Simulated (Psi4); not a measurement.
**Single-point calculation, with input and output: AlClOF**

The run: single-point calculation of AlClOF, multiplicity 2, SMILES [O][Al]([F])[Cl]. Method and program: PBE0/def2-SVP, UKS, dispersion D4 (Psi4 1.11).

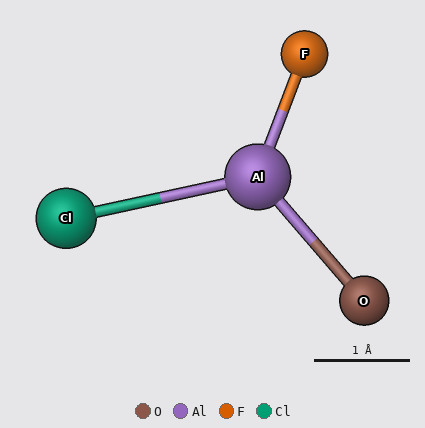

Figure 1. The structure as given in the input (ball-and-stick view, seen on its broad side). Sticks mark near contacts.

**The input (alclfo.inp)**
```
memory 1600 MB

molecule molecule1 {
  0 2
  O      1.025730     0.355303     1.239961
  Al     0.094330    -0.331597    -0.038139
  F      0.278100    -1.671200    -0.348900
  Cl    -1.245270     0.878003    -1.037739
  symmetry c1
}

set {
  reference uks
}

set reference uhf
set stability_analysis follow
set max_attempts 5
energy('scf/def2-SVP')
set reference uks
set stability_analysis none
set guess read
set guess_mix false

e_tot = energy('pbe0-d4/def2-SVP')
```

Machine: 1 thread of Intel Xeon (Granite Rapids), 32 GiB of memory available, shared host.

Launched with:
```bash
psi4 -n 1 alclfo.inp alclfo.out
```

**The program's output**
```
Psi4 1.11 release

   => Loading Basis Set <=

    Name: DEF2-SVP
    Role: ORBITAL
    Keyword: BASIS

         ---------------------------------------------------------
                                   SCF
                              UHF Reference
                        1 Threads,   1525 MiB Core
         ---------------------------------------------------------

  ==> Geometry <==

    Molecular point group: c1
    Full point group: C1

    Geometry (in Angstrom), charge = 0, multiplicity = 2:

       Center              X                  Y                   Z               Mass
    ------------   -----------------  -----------------  -----------------  -----------------
         O            1.224923688356     0.399775508137     1.488693629465    15.994914619570
         AL           0.293523688356    -0.287124491863     0.210593629465    26.981538530000
         F            0.477293688356    -1.626727491863    -0.100167370535    18.998403162730
         CL          -1.046076311644     0.922475508137    -0.789006370535    34.968852682000

  Running in c1 symmetry.

  Rotational constants: A =      0.27068  B =      0.11234  C =      0.07939 [cm^-1]
  Rotational constants: A =   8114.71256  B =   3367.95988  C =   2380.11025 [MHz]
  Nuclear repulsion =  196.079791335758102

  Charge       = 0
  Multiplicity = 2
  Electrons    = 47
  Nalpha       = 24
  Nbeta        = 23

  ==> Algorithm <==

  SCF Algorithm Type is DF.
  DIIS enabled.
  MOM disabled.
  Fractional occupation disabled.
  Guess Type is SAD.
  Energy threshold   = 1.00e-06
  Density threshold  = 1.00e-06
  Integral threshold = 1.00e-12

  ==> Primary Basis <==

  Basis Set: DEF2-SVP
    Blend: DEF2-SVP
    Number of shells: 28
    Number of basis functions: 64
    Number of Cartesian functions: 68
    Spherical Harmonics?: true
    Max angular momentum: 2

   => Loading Basis Set <=

    Name: (DEF2-SVP AUX)
    Role: JKFIT
    Keyword: DF_BASIS_SCF

  ==> Integral Setup <==

  DFHelper Memory: AOs need 0.014 GiB; user supplied 1.118 GiB.
  SCF_SUBTYPE=INCORE selected. In-core MEM_DF algorithm will be used.
  Using in-core AOs.

  ==> MemDFJK: Density-Fitted J/K Matrices <==

    J tasked:                   Yes
    K tasked:                   Yes
    wK tasked:                   No
    Memory [MiB]:              1144
    Algorithm:                 Core
    Schwarz Cutoff:           1E-12
    Mask sparsity (%):       2.8320
    Fitting Condition:        1E-10

   => Auxiliary Basis Set <=

  Basis Set: (DEF2-SVP AUX)
    Blend: DEF2-UNIVERSAL-JKFIT
    Number of shells: 126
    Number of basis functions: 410
    Number of Cartesian functions: 496
    Spherical Harmonics?: true
    Max angular momentum: 4

  Minimum eigenvalue in the overlap matrix is 1.0921151939E-02.
  Reciprocal condition number of the overlap matrix is 3.2809451973E-03.
    Using symmetric orthogonalization.

  ==> Pre-Iterations <==

  SCF Guess: Superposition of Atomic Densities via on-the-fly atomic UHF (no occupation information).

   -------------------------
    Irrep   Nso     Nmo
   -------------------------
     A         64      64
   -------------------------
    Total      64      64
   -------------------------

  ==> Iterations <==

                           Total Energy        Delta E     RMS |[F,P]|

   @DF-UHF iter SAD:  -874.32255446926752   -8.74323e+02   0.00000e+00
   @DF-UHF iter   1:  -874.95576409025625   -6.33210e-01   1.21125e-02 ADIIS/DIIS
   @DF-UHF iter   2:  -874.82256912948708    1.33195e-01   1.70191e-02 ADIIS/DIIS
   @DF-UHF iter   3:  -875.37085870423289   -5.48290e-01   3.54870e-03 ADIIS/DIIS
   @DF-UHF iter   4:  -875.41994602348689   -4.90873e-02   1.87954e-03 ADIIS/DIIS
   @DF-UHF iter   5:  -875.43536211640605   -1.54161e-02   6.00125e-04 ADIIS/DIIS
   @DF-UHF iter   6:  -875.43742620568173   -2.06409e-03   1.98980e-04 ADIIS/DIIS
   @DF-UHF iter   7:  -875.43773912586062   -3.12920e-04   1.25734e-04 ADIIS/DIIS
   @DF-UHF iter   8:  -875.43791901140435   -1.79886e-04   9.85006e-05 DIIS
   @DF-UHF iter   9:  -875.43808480889709   -1.65797e-04   7.61787e-05 DIIS
   @DF-UHF iter  10:  -875.43830154869022   -2.16740e-04   5.35359e-05 DIIS
   @DF-UHF iter  11:  -875.43841461630427   -1.13068e-04   2.31394e-05 DIIS
   @DF-UHF iter  12:  -875.43842861203393   -1.39957e-05   1.09956e-05 DIIS
   @DF-UHF iter  13:  -875.43843022963506   -1.61760e-06   2.61830e-06 DIIS
   @DF-UHF iter  14:  -875.43843028919036   -5.95553e-08   7.25302e-07 DIIS
  Energy and wave function converged.

    Wavefunction stable under totally symmetric rotations.
    Lowest totally symmetric eigenvalue: 0.008268
    Lowest UHF->UHF stability eigenvalues:
       A 0.008268

    Stability analysis over.

  ==> Post-Iterations <==

   @Spin Contamination Metric:   5.379776608E-03
   @S^2 Expected:                7.500000000E-01
   @S^2 Observed:                7.553797766E-01
   @S   Expected:                5.000000000E-01
   @S   Observed:                5.000000000E-01

    Orbital Energies [Eh]
    ---------------------

    Alpha Occupied:

       1A   -104.794265     2A    -58.497100     3A    -26.299377
       4A    -20.606010     5A    -10.558565     6A     -8.032892
       7A     -8.030864     8A     -8.030864     9A     -4.949792
      10A     -3.277012    11A     -3.265667    12A     -3.263746
      13A     -1.621447    14A     -1.317657    15A     -1.092545
      16A     -0.765420    17A     -0.725702    18A     -0.721422
      19A     -0.641762    20A     -0.602784    21A     -0.552645
      22A     -0.540128    23A     -0.483664    24A     -0.480139

    Alpha Virtual:

      25A      0.075340    26A      0.108237    27A      0.201157
      28A      0.213496    29A      0.295196    30A      0.427139
      31A      0.506633    32A      0.535782    33A      0.588049
      34A      0.687261    35A      0.701309    36A      0.791456
      37A      0.851295    38A      0.999426    39A      1.036378
      40A      1.053297    41A      1.084307    42A      1.106014
      43A      1.199879    44A      1.220486    45A      1.232414
      46A      1.274048    47A      1.303819    48A      1.317509
      49A      1.482878    50A      1.551580    51A      1.591417
      52A      1.633444    53A      1.677930    54A      2.099984
      55A      2.905702    56A      2.914921    57A      3.009939
      58A      3.041456    59A      3.335323    60A      3.414201
      61A      3.495042    62A      3.550198    63A      3.637472
      64A      3.788420

    Beta Occupied:

       1A   -104.794192     2A    -58.497489     3A    -26.299212
       4A    -20.566876     5A    -10.558491     6A     -8.032799
       7A     -8.030851     8A     -8.030596     9A     -4.950444
      10A     -3.277327    11A     -3.266205    12A     -3.264531
      13A     -1.620954    14A     -1.157277    15A     -1.091296
      16A     -0.764486    17A     -0.721525    18A     -0.721446
      19A     -0.573874    20A     -0.527281    21A     -0.506965
      22A     -0.480751    23A     -0.479835

    Beta Virtual:

      24A      0.066661    25A      0.078337    26A      0.110222
      27A      0.210626    28A      0.265831    29A      0.297721
      30A      0.425691    31A      0.514294    32A      0.546668
      33A      0.588307    34A      0.687943    35A      0.715575
      36A      0.795049    37A      0.864092    38A      1.004426
      39A      1.036975    40A      1.054066    41A      1.084741
      42A      1.116712    43A      1.222624    44A      1.236547
      45A      1.271365    46A      1.296232    47A      1.324729
      48A      1.414457    49A      1.501388    50A      1.552064
      51A      1.597676    52A      1.647138    53A      1.684121
      54A      2.102402    55A      3.024786    56A      3.030876
      57A      3.060035    58A      3.114964    59A      3.358736
      60A      3.414805    61A      3.515163    62A      3.550591
      63A      3.643945    64A      3.793149

    Final Occupation by Irrep:
              A
    DOCC [    23 ]
    SOCC [     1 ]
    NA   [    24 ]
    NB   [    23 ]

  @DF-UHF Final Energy:  -875.43843028919036

   => Energetics <=

    Nuclear Repulsion Energy =            196.0797913357581024
    One-Electron Energy =               -1605.6702749024620971
    Two-Electron Energy =                 534.1520532775136871
    Total Energy =                       -875.4384302891903644

  UHF NO Occupations:
  HONO-2 :   22  A 1.9991964
  HONO-1 :   23  A 1.9985640
  HONO-0 :   24  A 1.0000000
  LUNO+0 :   25  A 0.0014360
  LUNO+1 :   26  A 0.0008036
  LUNO+2 :   27  A 0.0004158
  LUNO+3 :   28  A 0.0000342

Computation Completed

Properties will be evaluated at   0.000000,   0.000000,   0.000000 [a0]

Properties computed using the SCF density matrix

 Multipole Moments:

 ------------------------------------------------------------------------------------
     Multipole            Electronic (a.u.)      Nuclear  (a.u.)        Total (a.u.)
 ------------------------------------------------------------------------------------

 L = 1.  Multiply by 2.5417464519 to convert [e a0] to [Debye]
 Dipole X            :         -0.3163157            0.2410220           -0.0752937
 Dipole Y            :         -1.2857345            0.9583215           -0.3274130
 Dipole Z            :         -0.8357175            0.6286204           -0.2070972
 Magnitude           :                                                    0.3946614

 ------------------------------------------------------------------------------------

	total time  =          1 seconds =       0.02 minutes

   => Loading Basis Set <=

    Name: DEF2-SVP
    Role: ORBITAL
    Keyword: BASIS

   => PBE0-D4(BJ,EEQ)ATM: Empirical Dispersion <=

        a1 =       0.400856
        a2 =       5.029288
       alp =      16.000000
        s6 =       1.000000
        s8 =       1.200655
        s9 =       1.000000
        ga =       3.000000
        gc =       2.000000
        wf =       6.000000

         ---------------------------------------------------------
                                   SCF
                              UKS Reference
                        1 Threads,   1525 MiB Core
         ---------------------------------------------------------

  ==> Geometry <==

    Molecular point group: c1
    Full point group: C1

    Geometry (in Angstrom), charge = 0, multiplicity = 2:

       Center              X                  Y                   Z               Mass
    ------------   -----------------  -----------------  -----------------  -----------------
         O            1.224923688356     0.399775508137     1.488693629465    15.994914619570
         AL           0.293523688356    -0.287124491863     0.210593629465    26.981538530000
         F            0.477293688356    -1.626727491863    -0.100167370535    18.998403162730
         CL          -1.046076311644     0.922475508137    -0.789006370535    34.968852682000

  Running in c1 symmetry.

  Rotational constants: A =      0.27068  B =      0.11234  C =      0.07939 [cm^-1]
  Rotational constants: A =   8114.71256  B =   3367.95988  C =   2380.11025 [MHz]
  Nuclear repulsion =  196.079791335758102

  Charge       = 0
  Multiplicity = 2
  Electrons    = 47
  Nalpha       = 24
  Nbeta        = 23

  ==> Algorithm <==

  SCF Algorithm Type is DF.
  DIIS enabled.
  MOM disabled.
  Fractional occupation disabled.
  Guess Type is READ.
  Energy threshold   = 1.00e-06
  Density threshold  = 1.00e-06
  Integral threshold = 1.00e-12

  ==> Primary Basis <==

  Basis Set: DEF2-SVP
    Blend: DEF2-SVP
    Number of shells: 28
    Number of basis functions: 64
    Number of Cartesian functions: 68
    Spherical Harmonics?: true
    Max angular momentum: 2

  ==> DFT Potential <==

   => LibXC <=

    Version 7.1.2

   => Composite Functional: PBE0-D4BJEEQATM <=

    PBE0-d4bjeeqatm Hyb-GGA Exchange-Correlation Functional

    Deriv               =              1
    GGA                 =           TRUE
    Meta                =          FALSE

    Exchange Hybrid     =           TRUE
    MP2 Hybrid          =          FALSE

   => Exchange Functionals <=

    0.7500   Perdew, Burke & Ernzerhof

   => Exact (HF) Exchange <=

    0.2500               HF

   => Correlation Functionals <=

    1.0000   Perdew, Burke & Ernzerhof

   => LibXC Density Thresholds  <==

    XC_HYB_GGA_XC_PBEH:  1.00E-15

   => Molecular Quadrature <=

    Radial Scheme          =       TREUTLER
    Pruning Scheme         =           NONE
    Nuclear Scheme         =       TREUTLER

    Blocking Scheme        =         OCTREE
    BS radius alpha        =              1
    Pruning alpha          =              1
    Radial Points          =             75
    Spherical Points       =            302
    Total Points           =          86676
    Total Blocks           =            724
    Max Points             =            256
    Max Functions          =             62
    Weights Tolerance      =       1.00E-15

   => Loading Basis Set <=

    Name: (DEF2-SVP AUX)
    Role: JKFIT
    Keyword: DF_BASIS_SCF

   => Loading Basis Set <=

    Name: DEF2-SVP
    Role: ORBITAL
    Keyword: BASIS

  Reading orbitals from file scr/alclfo.molecule1.8998.180.npy, no projection.

  ==> Integral Setup <==

  DFHelper Memory: AOs need 0.014 GiB; user supplied 0.998 GiB.
  SCF_SUBTYPE=INCORE selected. In-core MEM_DF algorithm will be used.
  Using in-core AOs.

  ==> MemDFJK: Density-Fitted J/K Matrices <==

    J tasked:                   Yes
    K tasked:                   Yes
    wK tasked:                   No
    Memory [MiB]:              1021
    Algorithm:                 Core
    Schwarz Cutoff:           1E-12
    Mask sparsity (%):       2.8320
    Fitting Condition:        1E-10

   => Auxiliary Basis Set <=

  Basis Set: (DEF2-SVP AUX)
    Blend: DEF2-UNIVERSAL-JKFIT
    Number of shells: 126
    Number of basis functions: 410
    Number of Cartesian functions: 496
    Spherical Harmonics?: true
    Max angular momentum: 4

  Cached 100.0% of DFT collocation blocks in 0.120 [GiB].

  Minimum eigenvalue in the overlap matrix is 1.0921151939E-02.
  Reciprocal condition number of the overlap matrix is 3.2809451973E-03.
    Using symmetric orthogonalization.

  ==> Pre-Iterations <==

  SCF Guess: Orbitals guess was supplied from a previous computation.

   -------------------------------------------------------
    Irrep   Nso     Nmo     Nalpha   Nbeta   Ndocc  Nsocc
   -------------------------------------------------------
     A         64      64      24      23      23       1
   -------------------------------------------------------
    Total      64      64      24      23      23       1
   -------------------------------------------------------

  ==> Iterations <==

                           Total Energy        Delta E     RMS |[F,P]|

   @DF-UKS iter   0:  -876.91935555652640   -8.76919e+02   3.20739e-03
   @DF-UKS iter   1:  -876.93283798869061   -1.34824e-02   7.16458e-04 ADIIS/DIIS
   @DF-UKS iter   2:  -876.93273745811609    1.00531e-04   7.91388e-04 ADIIS/DIIS
   @DF-UKS iter   3:  -876.93372148995809   -9.84032e-04   8.35684e-05 DIIS
   @DF-UKS iter   4:  -876.93373260990779   -1.11199e-05   2.40104e-05 DIIS
   @DF-UKS iter   5:  -876.93373425504171   -1.64513e-06   9.74217e-06 DIIS
   @DF-UKS iter   6:  -876.93373462049669   -3.65455e-07   4.12157e-06 DIIS
   @DF-UKS iter   7:  -876.93373475270994   -1.32213e-07   2.56529e-06 DIIS
   @DF-UKS iter   8:  -876.93373481993979   -6.72298e-08   1.51133e-06 DIIS
   @DF-UKS iter   9:  -876.93373487089013   -5.09503e-08   9.23436e-07 DIIS
  Energy and wave function converged.

  ==> Post-Iterations <==

   Electrons on quadrature grid:
      Nalpha   =   24.0000206598 ; deviation = 2.066e-05
      Nbeta    =   23.0000133407 ; deviation = 1.334e-05
      Ntotal   =   47.0000340005 ; deviation = 3.400e-05

   @Spin Contamination Metric:   2.766261772E-03
   @S^2 Expected:                7.500000000E-01
   @S^2 Observed:                7.527662618E-01
   @S   Expected:                5.000000000E-01
   @S   Observed:                5.000000000E-01

    Orbital Energies [Eh]
    ---------------------

    Alpha Occupied:

       1A   -101.683365     2A    -56.178831     3A    -24.778390
       4A    -19.262733     5A     -9.536027     6A     -7.273676
       7A     -7.269400     8A     -7.269215     9A     -4.232951
      10A     -2.770531    11A     -2.765291    12A     -2.760510
      13A     -1.245380    14A     -0.985950    15A     -0.847210
      16A     -0.537558    17A     -0.510508    18A     -0.509071
      19A     -0.444484    20A     -0.425571    21A     -0.394186
      22A     -0.371570    23A     -0.354756    24A     -0.353862

    Alpha Virtual:

      25A     -0.026812    26A      0.007686    27A      0.095815
      28A      0.115892    29A      0.157305    30A      0.287948
      31A      0.340315    32A      0.355953    33A      0.410709
      34A      0.504706    35A      0.514284    36A      0.602318
      37A      0.645746    38A      0.760117    39A      0.782437
      40A      0.803418    41A      0.832179    42A      0.868130
      43A      0.946572    44A      0.969078    45A      0.980845
      46A      1.016546    47A      1.044838    48A      1.071844
      49A      1.216491    50A      1.263212    51A      1.299542
      52A      1.358255    53A      1.393768    54A      1.808495
      55A      2.566273    56A      2.574863    57A      2.663475
      58A      2.691922    59A      2.971019    60A      3.042922
      61A      3.123376    62A      3.174472    63A      3.258390
      64A      3.410166

    Beta Occupied:

       1A   -101.683230     2A    -56.178995     3A    -24.778158
       4A    -19.237051     5A     -9.535899     6A     -7.273508
       7A     -7.269335     8A     -7.268845     9A     -4.233201
      10A     -2.770672    11A     -2.765594    12A     -2.760809
      13A     -1.244817    14A     -0.905952    15A     -0.845884
      16A     -0.536614    17A     -0.508984    18A     -0.506949
      19A     -0.429541    20A     -0.374772    21A     -0.363163
      22A     -0.353846    23A     -0.336186

    Beta Virtual:

      24A     -0.164001    25A     -0.023980    26A      0.008911
      27A      0.105002    28A      0.131809    29A      0.158766
      30A      0.286932    31A      0.343929    32A      0.361361
      33A      0.410705    34A      0.504874    35A      0.522181
      36A      0.605083    37A      0.654742    38A      0.763408
      39A      0.783403    40A      0.804324    41A      0.832654
      42A      0.876332    43A      0.971065    44A      0.977172
      45A      1.005947    46A      1.031003    47A      1.062385
      48A      1.117411    49A      1.230018    50A      1.263622
      51A      1.302816    52A      1.371518    53A      1.399262
      54A      1.810623    55A      2.650992    56A      2.669255
      57A      2.704562    58A      2.740389    59A      2.989878
      60A      3.043607    61A      3.140452    62A      3.174835
      63A      3.264063    64A      3.414798

    Final Occupation by Irrep:
              A
    DOCC [    23 ]
    SOCC [     1 ]
    NA   [    24 ]
    NB   [    23 ]

  @DF-UKS Final Energy:  -876.93373487089013

   => Energetics <=

    Nuclear Repulsion Energy =            196.0797913357581024
    One-Electron Energy =               -1605.8671154599039710
    Two-Electron Energy =                 582.5490403096403043
    DFT Exchange-Correlation Energy =     -49.6927967229742293
    Empirical Dispersion Energy =          -0.0026543334103111
    VV10 Nonlocal Energy =                  0.0000000000000000
    Total Energy =                       -876.9337348708901345

  UHF NO Occupations:
  HONO-2 :   22  A 1.9995341
  HONO-1 :   23  A 1.9993741
  HONO-0 :   24  A 1.0000000
  LUNO+0 :   25  A 0.0006259
  LUNO+1 :   26  A 0.0004659
  LUNO+2 :   27  A 0.0002177
  LUNO+3 :   28  A 0.0000721

Computation Completed

Properties will be evaluated at   0.000000,   0.000000,   0.000000 [a0]

Properties computed using the SCF density matrix

 Multipole Moments:

 ------------------------------------------------------------------------------------
     Multipole            Electronic (a.u.)      Nuclear  (a.u.)        Total (a.u.)
 ------------------------------------------------------------------------------------

 L = 1.  Multiply by 2.5417464519 to convert [e a0] to [Debye]
 Dipole X            :         -0.3175839            0.2410220           -0.0765619
 Dipole Y            :         -1.2371957            0.9583215           -0.2788742
 Dipole Z            :         -0.8185742            0.6286204           -0.1899538
 Magnitude           :                                                    0.3459986

 ------------------------------------------------------------------------------------

	total time  =          3 seconds =       0.05 minutes

    Psi4 run time: 0:00:04.36
```

**Key numbers**

```tsv
quantity	value
outcome	converged
total energy	−876.933735 hartree
dispersion energy	−0.002654 hartree
basis functions	64
⟨S²⟩	0.753
dipole moment	0.88 D
wall time	5.4 s
peak memory	0.35 GiB
```
